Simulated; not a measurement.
## Electronic structure of CH$_{3}$GeN (SMILES N#[C][GeH3]) in real space

The calculation's input:

```
crystal:
  periodic: [false, false, false]
  atoms:
    - {symbol: N, position_ang: [0.584941, -2.257350, 0.822337]}
    - {symbol: C, position_ang: [0.314704, -1.207572, 0.434557]}
    - {symbol: Ge, position_ang: [-0.136426, 0.546826, -0.213650]}
    - {symbol: H, position_ang: [-1.455940, 0.413656, -0.972715]}
    - {symbol: H, position_ang: [1.005679, 0.989218, -1.127386]}
    - {symbol: H, position_ang: [-0.270958, 1.451123, 1.010758]}
basis:
  gaussian: {orbitals: def2-TZVPP}
hamiltonian: {xc: pbe0, dispersion: d4}
output: {orbitals: {seedname: orbitals}}
```

Launched as:

```sh
dft run in.yaml --threads 4 --pin off --events-out ev --progress --plain --max-ram 10444MiB
```

Geometry: PBE0-D4/def2-TZVP.

All numbers below come from RKS PBE0-D4/def2-TZVPP.

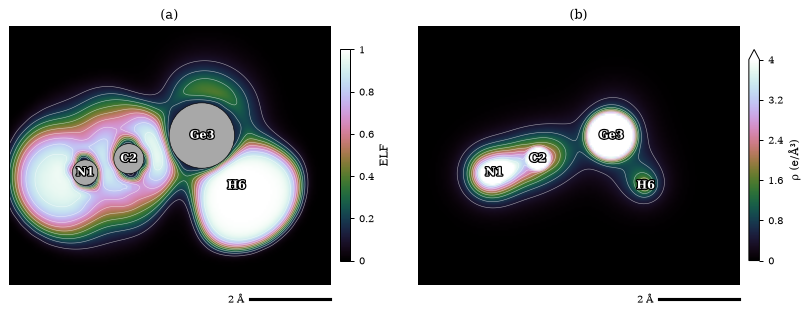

Figure 1. (a) electron localisation function; (b) total electron density on the plane of atoms C2, Ge3 and H6. Grey discs cover the atomic cores in the ELF map.

### What does the map show?

The plane passes through N, C, Ge and H nuclei. C–N (1.15 Å): ρ at the midpoint is about 3.8 e/Å³; the ELF peaks at about 0.85 between the atoms: a short, multiple covalent bond. C–Ge (1.92 Å): ρ is about 0.86 e/Å³ halfway; the ELF peaks at about 0.95 in the valence shell of C, 0.7 Å from its nucleus, and is about 0.65 at the midpoint. Ge–H (1.53 Å): the density is about 1.1 e/Å³ at the midpoint; the ELF climbs to about 1 towards the hydrogen. The ELF also peaks beside N1, away from the bonds: lone-pair regions.

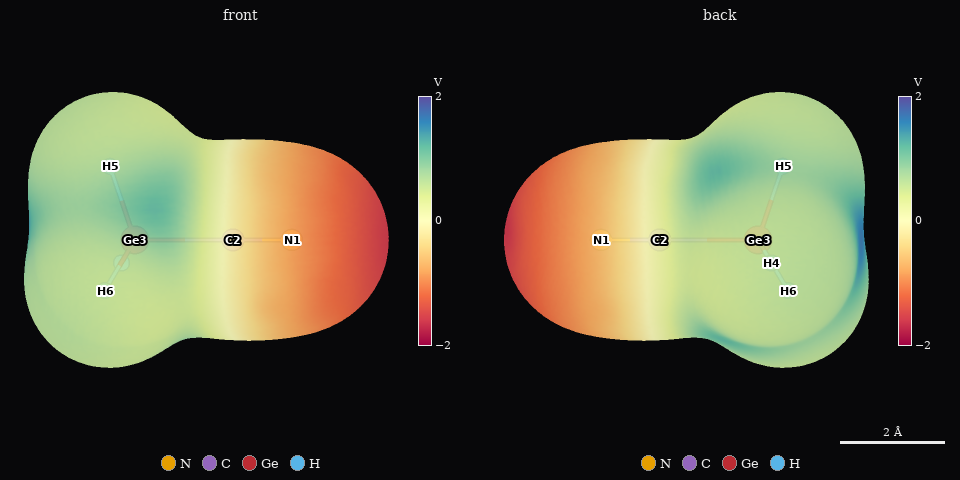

Figure 2. The molecular electrostatic potential painted on the density surface at 0.001 e/bohr³, seen from the front and from behind; the colour scale runs from red (negative) to blue (positive).

### Describe the electrostatic potential map.

The most negative region (about −1.6 V) lies over N1, the most positive (about +1.6 V) over Ge3. N1 is a likely acceptor of a hydrogen bond.

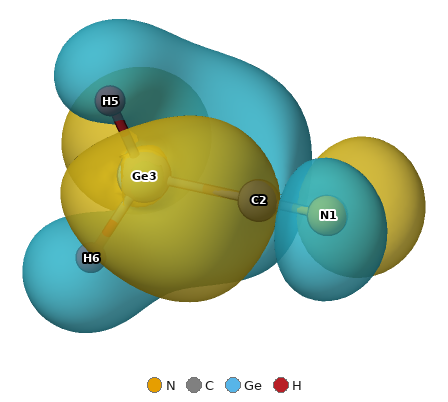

Figure 3. The LUMO at ±0.06 Å⁻³ᐟ² (yellow and cyan are the two phases), seen at a tilt.

### Where does this orbital lie, and at what energy?

Its weight (Hirshfeld) is mainly on Ge3 (about 30 %), C2 (about 25 %) and N1 (about 25 %). It is one of a degenerate set, so its orientation is arbitrary. Its energy is −0.26 eV.

The PBE0-D4/def2-TZVPP single point behind this (6 atoms in its input) took 1 s of wall time on 4 threads of Arm Neoverse V1. The host was shared, and the program was a development build.
